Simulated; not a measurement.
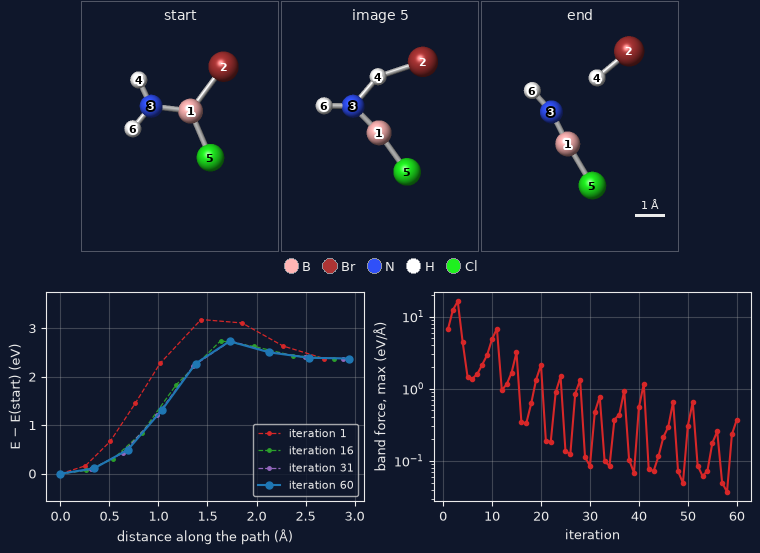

A nudged-elastic-band calculation for BNH2BrCl. Images are numbered from 0 (start) to 8 (end). The plot follows the band through its iterations. Style: ball-and-stick. Shown face on.

Theory: RKS PBE/def2-SVP.

The input:
```yaml
crystal:
  periodic: [false, false, false]
  atoms:
    - { symbol: B, position_ang: [0.035123, 0.536271, -0.194664] }
    - { symbol: Br, position_ang: [1.597824, 1.56234, 0.322335] }
    - { symbol: "N", position_ang: [-0.104979, -0.779899, 0.251053] }
    - { symbol: H, position_ang: [0.587355, -1.234918, 0.845739] }
    - { symbol: Cl, position_ang: [-1.20482, 1.271677, -1.227863] }
    - { symbol: H, position_ang: [-0.910502, -1.355571, 0.003399] }
basis:
  gaussian: { orbitals: def2-SVP }
hamiltonian:
  xc: pbe
neb:
  order_check: false
  images: 7
  f_tol: 0.03
  max_iterations: 60
  optimiser: lbfgs
  climbing: immediate
  final_atoms:
    - { symbol: B, position_ang: [-1.01585602, 0.19197158, -0.68172434] }
    - { symbol: Br, position_ang: [2.38399782, 0.62389823, 1.16769167] }
    - { symbol: "N", position_ang: [-0.55246404, -0.77362055, -0.01824686] }
    - { symbol: H, position_ang: [1.13593167, 0.07032245, 0.64700985] }
    - { symbol: Cl, position_ang: [-1.55320647, 1.54906685, -1.54677732] }
    - { symbol: H, position_ang: [-0.39840195, -1.66173856, 0.432046] }
  initial_path:
    images:
      - { positions_ang: [[0.035123, 0.536271, -0.194664], [1.597824, 1.56234, 0.322335], [-0.104979, -0.779899, 0.251053], [0.587355, -1.234918, 0.845739], [-1.20482, 1.271677, -1.227863], [-0.910502, -1.355571, 0.003399]] }
      - { positions_ang: [[-0.05471595, 0.51539131, -0.23960362], [1.6351688, 1.45364898, 0.3880619], [-0.1425882, -0.77934769, 0.22798011], [0.6660356, -1.09317115, 0.83608698], [-1.21262391, 1.31936805, -1.25147486], [-0.89127535, -1.41598949, 0.03894849]] }
      - { positions_ang: [[-0.14455491, 0.49451162, -0.28454324], [1.6725136, 1.34495795, 0.45378881], [-0.18019739, -0.77879638, 0.20490721], [0.74471621, -0.9514243, 0.82643496], [-1.22042782, 1.36705909, -1.27508672], [-0.8720487, -1.47640799, 0.07449798]] }
      - { positions_ang: [[-0.23439386, 0.47363193, -0.32948286], [1.70985841, 1.23626693, 0.51951571], [-0.21780659, -0.77824507, 0.18183432], [0.82339681, -0.80967745, 0.81678295], [-1.22823172, 1.41475014, -1.29869859], [-0.85282205, -1.53682648, 0.11004747]] }
      - { positions_ang: [[-0.32423281, 0.45275224, -0.37442248], [1.74720321, 1.12757591, 0.58524262], [-0.25541578, -0.77769376, 0.15876143], [0.90207741, -0.6679306, 0.80713093], [-1.23603563, 1.46244119, -1.32231045], [-0.8335954, -1.59724497, 0.14559696]] }
      - { positions_ang: [[-0.49713862, 0.38755707, -0.45124794], [1.90640186, 1.00165649, 0.73085488], [-0.32967785, -0.77667546, 0.11450935], [0.96054098, -0.48336734, 0.76710066], [-1.31532834, 1.4840976, -1.37842717], [-0.72479704, -1.61336837, 0.21720922]] }
      - { positions_ang: [[-0.67004442, 0.32236191, -0.52807341], [2.06560051, 0.87573707, 0.87646714], [-0.40393991, -0.77565716, 0.07025728], [1.01900454, -0.29880408, 0.72707039], [-1.39462105, 1.50575402, -1.43454389], [-0.61599867, -1.62949176, 0.28882148]] }
      - { positions_ang: [[-0.84295022, 0.25716674, -0.60489887], [2.22479917, 0.74981765, 1.02207941], [-0.47820197, -0.77463886, 0.02600521], [1.07746811, -0.11424081, 0.68704012], [-1.47391376, 1.52741044, -1.49066061], [-0.50720031, -1.64561516, 0.36043374]] }
      - { positions_ang: [[-1.01585602, 0.19197158, -0.68172434], [2.38399782, 0.62389823, 1.16769167], [-0.55246404, -0.77362055, -0.01824686], [1.13593167, 0.07032245, 0.64700985], [-1.55320647, 1.54906685, -1.54677732], [-0.39840195, -1.66173856, 0.432046]] }
```

Command:
```bash
dft run input.yaml --threads 2 --pin off --max-ram 3072MiB --backend cpu --events-out ev --progress --plain --runs-dir out
```

How did the profile develop, and is the result final?

Answer. The result isn't final. The band hadn't converged when the run stopped after 60 iterations. The largest component of the band force went from 6.7 to 0.37 eV/Å. The barrier read from it is provisional, though the highest image hardly moved in the last two iterations. The first iteration put the highest image at 3.18 eV. The energy climbs by 2.73 eV to image 5 and then falls by 0.36 eV, so the end point sits at +2.38 eV.

The PBE/def2-SVP path search behind this (6 atoms in its input) lasted 9.8 min of wall time on 2 threads of Intel Xeon Platinum 8259CL (Skylake/Cascade Lake), with a peak memory of 0.16 GiB. The host was shared with other jobs. The program was a development build.
